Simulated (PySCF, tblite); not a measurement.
# Hf6H40O32: electronic excitations, NMR shifts

Wanted: electronic excitations, NMR shifts for Hf6H40O32.

Computed with tblite 0.8.0 and PySCF 2.14.0 and routines of our own; the level stands in each step. Atoms count from 0.

### 1 The starting structure

78 atoms, charge 0, multiplicity 1; geometry from: force field, distance geometry or constructed start.

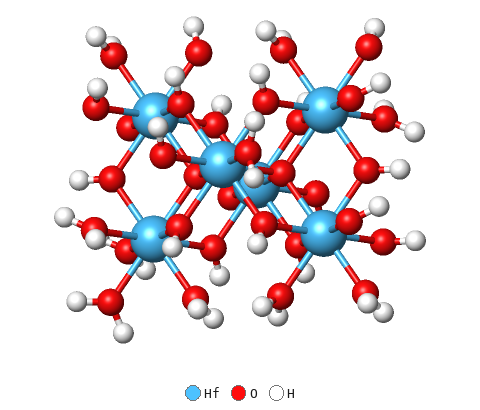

The starting geometry (hafnium blue, oxygen red, hydrogen white); sticks join atoms by distance alone.

### 2 Geometry optimisation with GFN2-xTB

The job: settings as JSON, then the geometry in Å.

```
{"job": {"kind": "relax", "xc": "GFN2-xTB", "basis": "xTB"}, "charge": 0, "multiplicity": 1}
Hf     1.336100     2.496300    -1.334300
Hf    -1.212000    -0.039300    -1.339600
Hf     1.336400    -2.584200    -1.331700
Hf    -1.209500     2.502500     1.201100
Hf     1.330200    -0.043100     1.210700
Hf    -1.212100    -2.582400     1.204700
O      0.061300     3.769800    -0.066000
O      0.064600     3.770800    -2.601200
O      2.603900     3.766000    -2.603100
O      2.598400     3.767300    -0.061100
O      0.059100     1.226900    -0.064800
O      2.598700     1.226100    -0.062700
O      0.057800     1.228800    -2.597700
O      2.603400     1.227500    -2.605400
O     -2.481000     1.233200    -0.062500
O     -2.480700     1.228700    -2.596400
O     -2.478400    -1.310000    -2.601800
O     -2.479900    -1.315300    -0.063700
O      0.060600    -1.310100    -0.060200
O      0.064000    -1.311000    -2.600000
O      0.058900    -3.848100    -0.061200
O      2.600300    -3.850400    -0.062900
O      0.064600    -3.847300    -2.596100
O      2.597000    -3.856200    -2.604200
O      2.601700    -1.309300    -2.601800
O      2.595100    -1.312800    -0.060200
O     -2.478100     3.770400    -0.063400
O     -2.479400     3.768700     2.478500
O     -2.478200     1.228500     2.475300
O      0.062300     3.768500     2.480700
O      0.064800     1.228700     2.476200
O      0.059300    -1.310600     2.477500
O      2.600200     1.228200     2.475400
O      2.603300    -1.313200     2.481000
O     -2.477600    -3.850100    -0.066000
O     -2.478300    -3.849700     2.474400
O     -2.479600    -1.311800     2.473200
O      0.062100    -3.849400     2.474700
H     -3.366500    -4.161500     2.199800
H     -2.206200    -4.154200     3.367300
H      3.489900    -1.008500    -2.321500
H      2.329700    -1.011800    -3.487800
H     -2.196500    -1.005200     3.362500
H     -3.365000    -1.006700     2.198100
H     -2.205100     4.658600    -0.366000
H     -3.369500     3.492300    -0.371800
H     -3.365200     3.490800     2.782400
H     -2.201700     4.659500     2.785300
H      3.491600    -1.617200     2.200100
H      2.325700    -1.616900     3.368100
H     -0.245400    -3.581800    -3.488400
H     -0.237900    -4.739400    -2.325600
H     -2.201800     0.922000     3.366200
H     -3.371000     0.920800     2.196900
H      0.367600     3.489800     3.367600
H      0.366400     4.659900     2.200500
H      3.496600     4.068100    -2.327200
H      2.326500     4.081400    -3.492200
H     -3.457700    -1.281700    -2.567700
H      2.906000     1.507500    -3.492500
H      0.363100    -4.739800     2.201400
H      2.910800    -4.741000    -0.342000
H      2.571900    -3.820300    -3.580900
H     -2.448100    -4.827400    -0.030600
H     -0.238800     3.494000    -3.489500
H      3.485100     3.492500     0.244300
H      3.582600     1.200200     2.445200
H     -2.445400     1.195400    -3.575800
H      0.057200    -1.317200    -3.587700
H     -3.461500     1.224700    -0.056800
H     -3.459800    -1.315900    -0.059400
H      0.059400    -4.835600    -0.060100
H      0.063100     4.746800    -0.058500
H      0.061600     1.233000    -3.581200
H      0.065900    -1.311600     3.453600
H      3.588500     1.226500    -0.063300
H      3.579100    -1.312500    -0.062000
H      0.061800     1.230100     3.462700
```

Started as:

```
> OMP_NUM_THREADS=8 python large_run.py task.json out
```

One launch serves the whole session: the jobs run in the order shown.

Standard output:

```text
step      E/eV     max force
  0   -4364.41887    8.041
  1   -4367.01747    6.333
  2   -4369.59385    1.576
  3   -4370.33410    4.156
  4   -4371.12908    2.420
  5   -4371.92705    2.305
  6   -4372.67105    1.916
  7   -4373.59383    2.746
  8   -4374.31202    2.824
  9   -4375.05690    2.455
 10   -4375.88281    1.530
 11   -4375.90925    3.280
 12   -4376.73835    1.113
 13   -4376.97803    0.877
 14   -4377.46466    1.242
 15   -4377.66374    1.310
 16   -4377.99045    1.175
 17   -4378.18953    0.986
 18   -4378.31224    0.983
 19   -4378.47596    0.548
 20   -4378.57739    0.586
 21   -4378.69736    0.619
 22   -4378.79660    0.544
 23   -4378.91161    0.540
 24   -4379.01338    0.547
 25   -4379.12580    0.752
 26   -4379.23652    0.775
 27   -4379.34578    0.576
 28   -4379.43010    0.672
 29   -4379.52523    0.781
 30   -4379.62951    0.783
 31   -4379.77844    0.614
 32   -4379.85770    0.538
 33   -4379.97910    0.616
 34   -4380.06490    0.631
 35   -4380.16010    0.595
 36   -4380.27799    0.603
 37   -4380.38425    0.492
 38   -4380.46573    0.506
 39   -4380.53804    0.476
 40   -4380.63806    0.552
 41   -4380.71339    0.581
 42   -4380.78048    0.408
 43   -4380.82888    0.398
 44   -4380.89289    0.413
 45   -4380.96506    0.578
 46   -4381.01845    0.605
 47   -4381.06896    0.478
 48   -4381.11748    0.307
 49   -4381.15537    0.280
 50   -4381.18617    0.323
 51   -4381.21675    0.324
 52   -4381.25339    0.333
 53   -4381.28712    0.408
 54   -4381.31572    0.373
 55   -4381.34306    0.265
 56   -4381.37525    0.363
 57   -4381.40283    0.338
 58   -4381.43193    0.418
 59   -4381.46041    0.351
 60   -4381.49366    0.260
 61   -4381.52748    0.322
 62   -4381.56261    0.336
 63   -4381.59731    0.335
 64   -4381.63140    0.273
 65   -4381.65872    0.359
 66   -4381.68744    0.535
 67   -4381.72217    0.379
 68   -4381.78081    0.325
 69   -4381.81514    0.410
 70   -4381.86515    0.376
 71   -4381.90095    0.295
 72   -4381.94527    0.350
 73   -4381.99992    0.462
 74   -4382.05320    0.491
 75   -4382.11173    0.491
 76   -4382.15720    0.397
 77   -4382.22862    0.430
 78   -4382.27962    0.510
 79   -4382.34463    0.567
 80   -4382.36943    0.954
 81   -4382.43551    0.319
 82   -4382.47784    0.380
 83   -4382.53708    0.499
 84   -4382.56980    0.344
 85   -4382.61058    0.332
 86   -4382.64627    0.388
 87   -4382.68230    0.366
 88   -4382.72517    0.345
 89   -4382.77208    0.361
 90   -4382.81846    0.359
 91   -4382.86385    0.382
 92   -4382.91078    0.483
 93   -4382.94938    0.445
 94   -4382.99120    0.335
 95   -4383.02604    0.384
 96   -4383.06076    0.377
 97   -4383.10783    0.332
 98   -4383.14775    0.350
 99   -4383.17784    0.349
100   -4383.21102    0.375
101   -4383.24119    0.308
102   -4383.27010    0.446
103   -4383.29770    0.366
104   -4383.32704    0.219
105   -4383.35068    0.259
106   -4383.38854    0.418
107   -4383.41797    0.464
108   -4383.44726    0.344
109   -4383.47655    0.300
110   -4383.50096    0.234
111   -4383.52393    0.396
112   -4383.54756    0.429
113   -4383.57047    0.279
114   -4383.59290    0.194
115   -4383.60721    0.188
116   -4383.62282    0.213
117   -4383.63855    0.184
118   -4383.65697    0.195
119   -4383.67495    0.214
120   -4383.69033    0.205
121   -4383.70225    0.173
122   -4383.71319    0.166
123   -4383.72538    0.190
124   -4383.73875    0.235
125   -4383.75150    0.195
126   -4383.76285    0.154
127   -4383.77502    0.188
128   -4383.78930    0.237
129   -4383.80377    0.282
130   -4383.81702    0.213
131   -4383.82863    0.135
132   -4383.83846    0.155
133   -4383.84885    0.229
134   -4383.86206    0.252
135   -4383.87747    0.208
136   -4383.89247    0.204
137   -4383.90505    0.200
138   -4383.91704    0.211
139   -4383.92766    0.163
140   -4383.94168    0.171
141   -4383.95383    0.211
142   -4383.96436    0.200
143   -4383.97423    0.155
144   -4383.98285    0.174
145   -4383.98993    0.160
146   -4383.99679    0.128
147   -4384.00416    0.126
148   -4384.01058    0.150
149   -4384.01879    0.137
150   -4384.02650    0.142
151   -4384.03324    0.148
152   -4384.03950    0.143
153   -4384.04586    0.130
154   -4384.05261    0.114
155   -4384.05873    0.143
156   -4384.06405    0.127
157   -4384.06917    0.142
158   -4384.07440    0.157
159   -4384.08013    0.138
160   -4384.08620    0.138
161   -4384.09275    0.173
162   -4384.09924    0.147
163   -4384.10637    0.117
164   -4384.11321    0.120
165   -4384.11982    0.152
166   -4384.12502    0.220
167   -4384.13113    0.187
168   -4384.13726    0.137
169   -4384.14514    0.154
170   -4384.15021    0.153
171   -4384.15820    0.165
172   -4384.16386    0.139
173   -4384.16941    0.156
174   -4384.17447    0.124
175   -4384.17908    0.128
176   -4384.18273    0.088
177   -4384.18541    0.193
178   -4384.18859    0.103
179   -4384.19160    0.081
180   -4384.19410    0.081
181   -4384.19625    0.067
182   -4384.19841    0.062
183   -4384.20007    0.057
184   -4384.20138    0.054
185   -4384.20261    0.050
186   -4384.20387    0.060
187   -4384.20511    0.058
188   -4384.20623    0.047
189   -4384.20723    0.048
190   -4384.20815    0.045
191   -4384.20895    0.039
192   -4384.20964    0.037
193   -4384.21027    0.035
194   -4384.21088    0.039
195   -4384.21156    0.042
196   -4384.21230    0.043
197   -4384.21308    0.041
198   -4384.21382    0.046
199   -4384.21451    0.059
200   -4384.21519    0.057
201   -4384.21594    0.047
202   -4384.21676    0.059
203   -4384.21756    0.056
204   -4384.21827    0.047
205   -4384.21892    0.042
206   -4384.21951    0.048
207   -4384.22004    0.046
208   -4384.22050    0.038
209   -4384.22093    0.032
210   -4384.22138    0.035
211   -4384.22185    0.034
212   -4384.22230    0.032
213   -4384.22270    0.029
214   -4384.22304    0.029
215   -4384.22338    0.031
216   -4384.22372    0.033
217   -4384.22406    0.039
218   -4384.22439    0.032
219   -4384.22470    0.032
220   -4384.22496    0.026
221   -4384.22519    0.024
222   -4384.22539    0.023
223   -4384.22560    0.024
224   -4384.22581    0.022
225   -4384.22604    0.020
```

Hardware: 8 threads of Intel Xeon Platinum 8488C, shared host.

Step by step:

```tsv
step	energy from step 0 (eV)	largest force (eV/Å)
0	0.0000	8.0406
1	-2.5986	6.3330
2	-5.1750	1.5760
3	-5.9152	4.1561
4	-6.7102	2.4195
5	-7.5082	2.3057
6	-8.2522	1.9162
7	-9.1750	2.7458
8	-9.8931	2.8241
27	-14.9269	0.5763
46	-16.5996	0.6051
66	-17.2686	0.5356
85	-18.1917	0.3317
104	-18.9082	0.2188
124	-19.3199	0.2348
143	-19.5554	0.1546
162	-19.6804	0.1473
182	-19.7795	0.0622
201	-19.7971	0.0463
221	-19.8063	0.0248
222	-19.8065	0.0233
223	-19.8067	0.0244
224	-19.8069	0.0222
225	-19.8072	0.0201
```

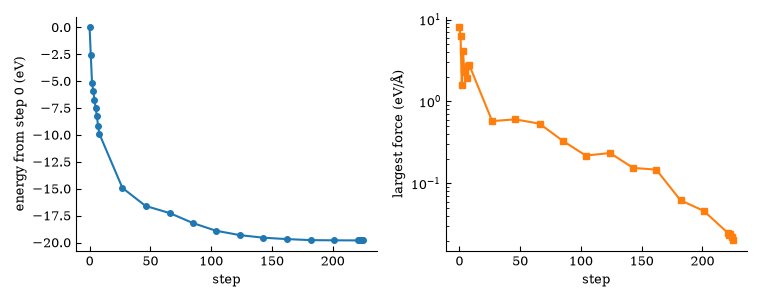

Energy and largest force along the relaxation.

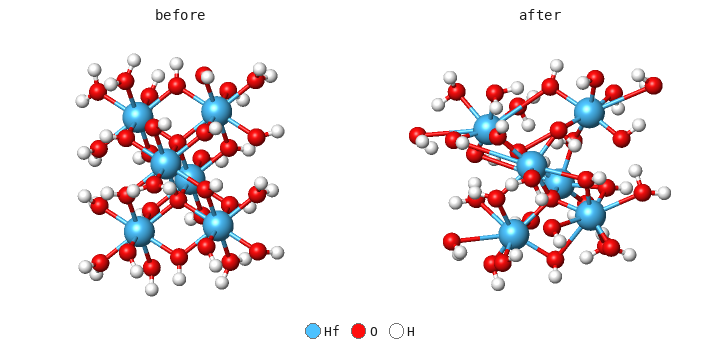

The geometry before (left) and after (right).

Close pairs (by a distance rule), those that changed most:

```tsv
bond	before (Å)	after (Å)	change (Å)
Hf4–H73	5.119	2.585	-2.533
Hf1–O14	2.205	4.032	+1.827
Hf3–H43	4.237	2.510	-1.728
Hf4–O30	2.195	3.895	+1.699
Hf0–O10	2.203	3.564	+1.361
Hf3–O6	2.197	3.329	+1.132
Hf3–O28	2.204	3.270	+1.066
Hf0–O8	2.198	3.094	+0.897
```

The end geometry stands in the next job.

### 3 Electronic excitations: TDA PBE0/def2-SVP

The job: settings as JSON, then the geometry in Å.

```
{"job": {"kind": "uv", "basis": "def2-SVP", "grid": 1, "kgrid": 0, "vcut": 1.5, "nstates": 6, "ntriplets": 2, "tda": true, "delta": ["ip_vertical"], "pop": true, "xc": "PBE0"}, "charge": 0, "multiplicity": 1}
Hf     1.627580     2.361546    -1.579284
Hf    -1.124942    -0.291284    -1.533515
Hf     1.577165    -2.187848    -1.602938
Hf    -1.703171     1.964861     1.627976
Hf     1.111563    -0.144360     1.017013
Hf    -0.898171    -2.793880     0.881692
O      0.444842     3.629499    -0.295378
O      1.091798     3.459898    -3.097139
O      3.649554     3.368355    -3.694420
O      3.086220     3.561249    -1.112577
O     -0.548644     0.806826     0.776765
O      2.045774     1.356803     0.174330
O     -0.212490     1.466143    -1.774425
O      2.736319     1.078832    -2.560025
O     -3.484904     1.223153     1.363559
O     -2.782845     0.953204    -1.228970
O     -1.892997    -0.887460    -3.243804
O     -2.318130    -1.771049    -0.738459
O      0.231560    -1.299237    -0.391571
O      0.737698    -0.702282    -2.862418
O     -0.266759    -3.886440    -0.816091
O      2.021125    -3.014173     0.557085
O     -0.100753    -3.112243    -3.242690
O      2.525838    -3.770096    -2.093094
O      3.269545    -1.359334    -3.279844
O      2.883508    -0.926535    -0.707441
O     -2.061913     3.202871    -0.033665
O     -2.740536     3.753067     2.627263
O     -4.097837     1.944487     3.854258
O     -0.058026     3.223323     2.179301
O     -1.575356     1.314873     3.429351
O      0.282267    -1.541708     2.350533
O      1.245134     1.003281     2.761569
O      2.908826    -1.100722     1.997292
O     -2.580663    -3.814316     1.058794
O     -1.858374    -3.148285     3.443130
O     -2.366872    -1.033125     1.927222
O     -0.122417    -4.284215     1.865619
H     -2.476124    -3.528142     2.772258
H     -1.104541    -3.766419     3.426811
H      3.096412    -0.376063    -3.033293
H      3.561218    -1.354553    -4.199071
H     -2.540758    -1.245523     2.860113
H     -2.934216    -0.221303     1.692757
H     -1.105032     3.467639    -0.295607
H     -2.302010     2.470002    -0.666317
H     -3.409118     3.251025     3.190712
H     -2.164247     4.223160     3.247991
H      2.666656    -1.934762     1.392933
H      2.733956    -1.419254     2.898676
H     -0.776031    -2.418649    -3.437669
H     -0.454017    -3.617505    -2.461253
H     -3.254902     1.509177     4.083849
H     -4.390760     1.525180     3.029222
H      0.522186     2.441893     2.433959
H      0.282956     3.473391     1.246666
H      3.871772     3.721506    -2.815216
H      2.709822     3.624915    -3.804012
H     -2.783338    -1.243448    -3.117780
H      3.309362     1.628955    -3.123705
H      0.814549    -4.107257     1.698696
H      2.659549    -3.737769     0.520594
H      2.455101    -3.991069    -3.029416
H     -2.345652    -4.740418     0.914241
H      0.471285     2.940794    -3.626653
H      3.471409     3.237378    -0.288268
H      2.143323     1.259436     3.018587
H     -3.386293     1.108041    -1.968929
H      0.734617    -0.636444    -3.830990
H     -3.518090     1.090200     0.398376
H     -3.240721    -1.741084    -0.446574
H      0.134131    -4.736992    -0.590295
H      0.675562     4.543021    -0.507780
H     -0.008368     1.279609    -0.827223
H     -0.168364    -1.260432     3.164068
H      2.218336     0.702559    -0.525293
H      3.834932    -1.019243    -0.857808
H     -0.658716     1.014695     3.486696
```

Method: TDA PBE0/def2-SVP, vertical, gas phase, core orbitals frozen in the response, virtual orbitals cut by energy.

Standard output:

```text
start: PBE on a coarse grid of 277990 points
cycle   1  E = -2687.1774353208  dE = -4.433e+01  |g| = 8.824e+00  |ddm| = 2.189e+01
cycle   2  E = -1689.4567478235  dE =  9.977e+02  |g| = 4.455e+01  |ddm| = 1.511e+03
cycle   3  E = -2465.1734049753  dE = -7.757e+02  |g| = 2.525e+01  |ddm| = 1.084e+03
cycle   4  E = -2699.6719686509  dE = -2.345e+02  |g| = 6.978e+00  |ddm| = 5.012e+02
cycle   5  E = -2590.9429148139  dE =  1.087e+02  |g| = 1.666e+01  |ddm| = 4.919e+01
cycle   6  E = -2699.7518757138  dE = -1.088e+02  |g| = 6.775e+00  |ddm| = 4.667e+01
cycle   7  E = -2696.2284828514  dE =  3.523e+00  |g| = 7.439e+00  |ddm| = 1.409e+01
cycle   8  E = -2715.8980252377  dE = -1.967e+01  |g| = 2.064e+00  |ddm| = 1.205e+01
cycle   9  E = -2716.2994390303  dE = -4.014e-01  |g| = 1.636e+00  |ddm| = 3.923e+00
cycle  10  E = -2716.7586002192  dE = -4.592e-01  |g| = 4.696e-01  |ddm| = 1.883e+00
cycle  11  E = -2716.8007102110  dE = -4.211e-02  |g| = 1.889e-01  |ddm| = 7.712e-01
cycle  12  E = -2716.8066983018  dE = -5.988e-03  |g| = 7.770e-02  |ddm| = 2.885e-01
cycle  13  E = -2716.8076404124  dE = -9.421e-04  |g| = 4.219e-02  |ddm| = 1.342e-01
cycle  14  E = -2716.8079245786  dE = -2.842e-04  |g| = 2.162e-02  |ddm| = 7.632e-02
cycle  15  E = -2716.8079923788  dE = -6.780e-05  |g| = 1.336e-02  |ddm| = 3.995e-02
cycle  16  E = -2716.8080170753  dE = -2.470e-05  |g| = 5.449e-03  |ddm| = 1.687e-02
final grid: 277990 points
cycle  17  E = -2716.5870908623  dE = -3.395e-02  |g| = 2.072e-01  |ddm| = 2.053e+00
cycle  18  E = -2716.5717845966  dE =  1.531e-02  |g| = 3.406e-01  |ddm| = 6.094e-01
cycle  19  E = -2716.5958917255  dE = -2.411e-02  |g| = 4.616e-02  |ddm| = 3.727e-01
cycle  20  E = -2716.5962643874  dE = -3.727e-04  |g| = 1.347e-02  |ddm| = 5.454e-02
cycle  21  E = -2716.5962933722  dE = -2.898e-05  |g| = 3.888e-03  |ddm| = 1.482e-02
cycle  22  E = -2716.5963016851  dE = -8.313e-06  |g| = 1.572e-03  |ddm| = 7.461e-03
cycle  23  E = -2716.5962973483  dE =  4.337e-06  |g| = 4.683e-04  |ddm| = 2.215e-03
cycle  24  E = -2716.5962948613  dE =  2.487e-06  |g| = 1.178e-04  |ddm| = 7.195e-04
cycle  25  E = -2716.5962986821  dE = -3.821e-06  |g| = 3.882e-05  |ddm| = 1.904e-04
converged SCF energy = -2716.5962986821

Static polarisability (au): isotropic 318.907, principal 288.658 330.303 337.761

Singlet excitations
state   eV       nm        f      main configurations
  1   5.8072    213.5   0.00245   H-1->L 0.62, H->L 0.24
  2   5.8924    210.4   0.00224   H->L 0.69, H-1->L 0.26
  3   5.9792    207.4   0.00181   H-2->L 0.67, H-3->L 0.24
  4   5.9957    206.8   0.00418   H-3->L 0.56, H-2->L 0.27
  5   6.0814    203.9   0.00165   H-1->L+1 0.45, H-3->L+1 0.27
  6   6.1814    200.6   0.00394   H-4->L 0.71, H->L+1 0.08

Triplet excitations (Tamm-Dancoff, eV): 5.7526 5.8514
```

Run time: 7.3 min. Hardware: 8 threads of Intel Xeon Platinum 8488C, shared host; peak memory 7.3 GiB.

Warnings kept with the result: ip_vertical: open-shell SCF did not converge.

The orbitals next to the gap, with their largest atomic shares:

```tsv
orbital	eV	atoms
HOMO−4	-8.26	O34 24 %, O37 18 %, O20 9 %
HOMO−3	-8.16	O21 34 %, O25 12 %, O9 10 %
HOMO−2	-7.96	O37 28 %, O34 26 %, O35 26 %
HOMO−1	-7.92	O9 26 %, O13 25 %, O7 17 %
HOMO	-7.74	O8 67 %, O9 11 %, O7 6 %
LUMO	-1.17	Hf4 44 %, Hf1 11 %, Hf5 7 %
LUMO+1	-0.89	Hf4 27 %, Hf1 25 %, Hf2 23 %
LUMO+2	-0.69	Hf1 27 %, Hf4 27 %, Hf2 7 %
LUMO+3	-0.54	Hf4 27 %, Hf1 16 %, Hf2 14 %
```

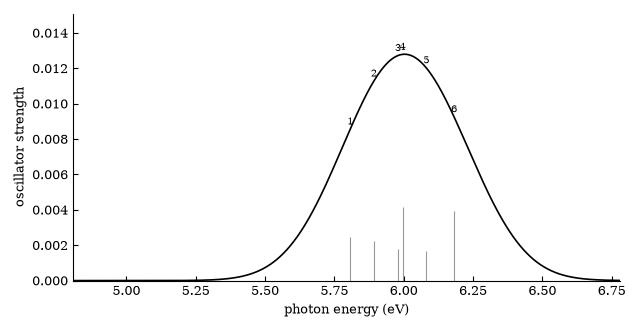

Absorption spectrum from the 6 singlet states computed; above the last one it falls off for lack of states. Lines are broadened to a width of 0.40 eV (Gaussian).

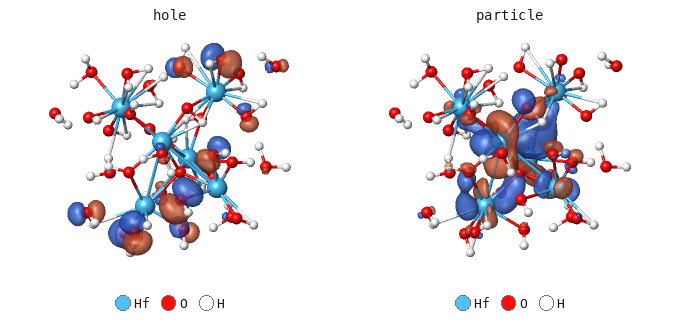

Leading natural transition orbitals of singlet state 4: the electron leaves the hole (left) for the particle orbital (right).

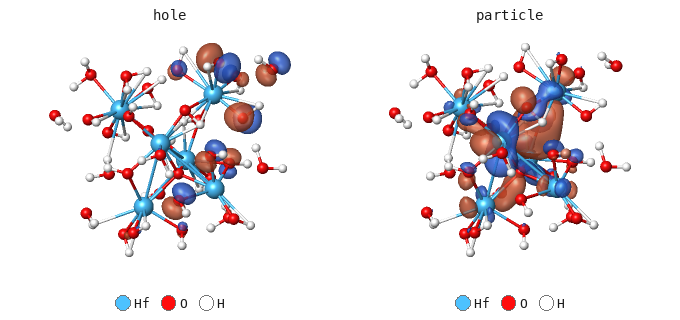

Leading natural transition orbitals of singlet state 1: the electron leaves the hole (left) for the particle orbital (right).

Ground-state properties from the same run:

```tsv
property	computed
dipole moment (D)	2.79
polarisability (Å³)	47.26
HOMO–LUMO gap (eV)	6.57
−ε(HOMO) (eV)	7.74
```

Orbitals, density, ELF and potential are computed afterwards from the orbital file.

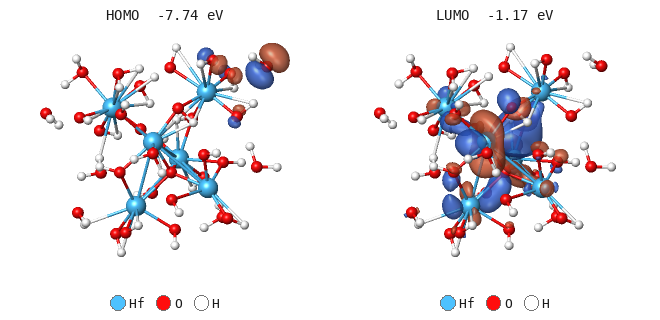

PBE0/def2-SVP orbitals near the gap, drawn at the value that encloses 70 % of each; the two colours are the two signs.

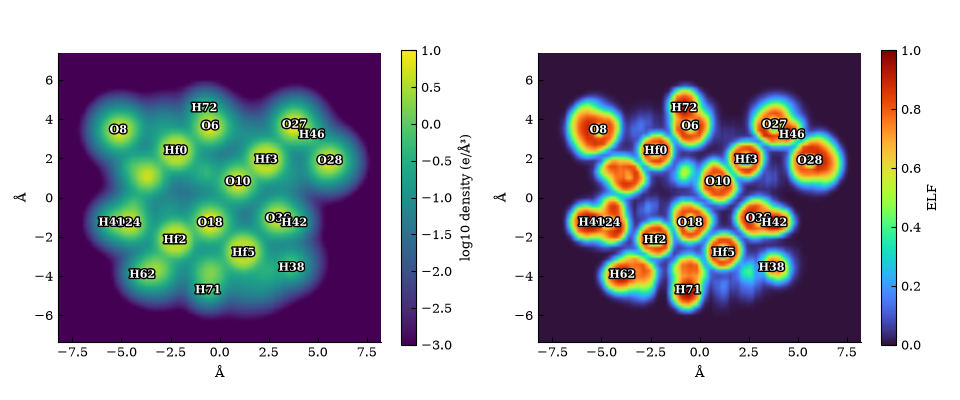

Density (left) and ELF (right) in a plane through or near 19 of the atoms.

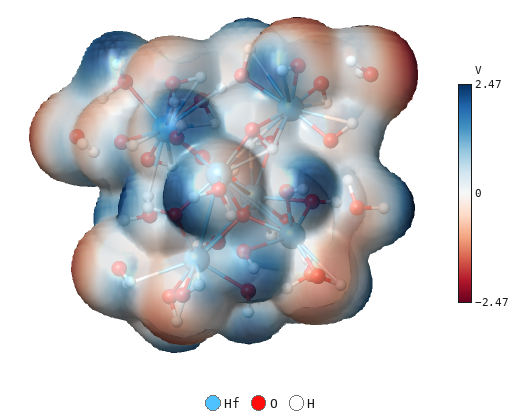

Electrostatic potential on the surface of density 0.002 e/bohr³; red is low, blue high. It runs from -1.62 V near O8 to 2.47 V near H67.

In these pictures sticks join atoms by distance alone, so bonds to metals can be missing or extra.

(Part 1 of 2 ends here.)
